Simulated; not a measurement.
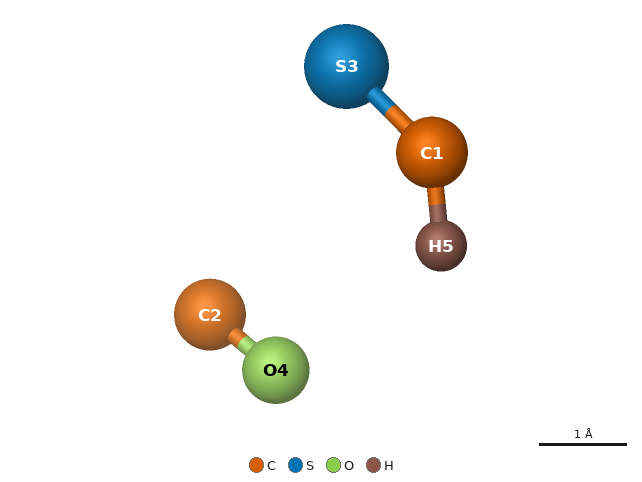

State: neutral, doublet. The computed structure is the end point of a PBE0-D4/def2-TZVP optimisation. No frequency run is at hand to confirm it as a minimum.

What are the angles S3–C1–H5?

```csv
angle,degrees
S3–C1–H5,133.2
```

The PBE0-D4/def2-TZVP run behind this (5 atoms in its input) took 36 s (wall time) on 2 threads of Arm Neoverse V2. The host was shared, and the program was a development build.
